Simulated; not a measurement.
Y2CF2 (MXene monolayer), computed twice by G0W0.

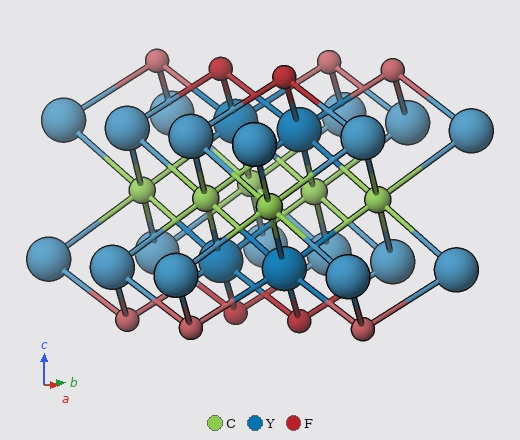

The structure (carbon green, yttrium blue, fluorine red). 2×1×1 cells are drawn. Some periodic images of atoms are drawn too.

The cell holds 5 atoms: 1 C, 2 Y and 2 F. Its edges and angles: a = 3.555 Å, b = 3.555 Å, c = 33.400 Å, α = 90.0°, β = 90.0°, γ = 120.0°. Vacuum lies along c.

```xyz
5
Lattice="3.5546 0.0000 0.0000 -1.7773 3.0784 0.0000 0.0000 0.0000 33.4000" Properties=species:S:1:pos:R:3
C     0.0000    0.0000   16.7000
Y     0.0000    2.0522   18.0712
Y     1.7773    1.0261   15.3288
F     1.7773    1.0261   19.2470
F     0.0000    2.0522   14.1530
```

The structure was relaxed with PBE-D3(BJ). The runs that relaxed it are not among those shown. PAW set soft_2, made with PBE.

The first (start PBE, 6×6×1 mesh, 338 empty bands, screening to 55 eV; 4 threads of Arm Neoverse V1, shared host) gave, on its mesh: starting gap 1.11 eV, G0W0 gap 1.99 eV, mean of 1 + 4πα/V (set by the cell height) 2.34, 1.9 min.

The second gave: starting gap 1.11 eV, G0W0 gap 1.86 eV, mean of 1 + 4πα/V (set by the cell height) 2.34, 32 s.

**Question.** What was changed in the input? Choose among start, files, mesh, bands and cutoff, frequency model or another key.

Changed: empty bands from 338 to 136 and screening cutoff (eV) from 55.0 to 30. The starting gap stayed, which rules out the functional and points to the GW step. Other changes could give like numbers; this is the one that was made.

Limits: not at the basis limit; coarse mesh for a sheet; no spin-orbit coupling.

[Paths, hosts, dates, memory and timing lines, banners, echoed tables and standing remarks are left out of the program output.]

[Logs are printed without paths, hosts, clocks, repeated set-up lines and the standing remarks that a program may print on its own settings, such as how far it seeks lower states.]

[Runs of the session that timed out or met a known fault of the program may be left out.]

[Cells called generated may have been cut or substituted from an entry of the Crystallography Open Database or the Materials Project.]

[Hosts, paths, dates, database ids (printed as entryN), source tags and the programs' standing remarks are cut or masked in the printed files.]
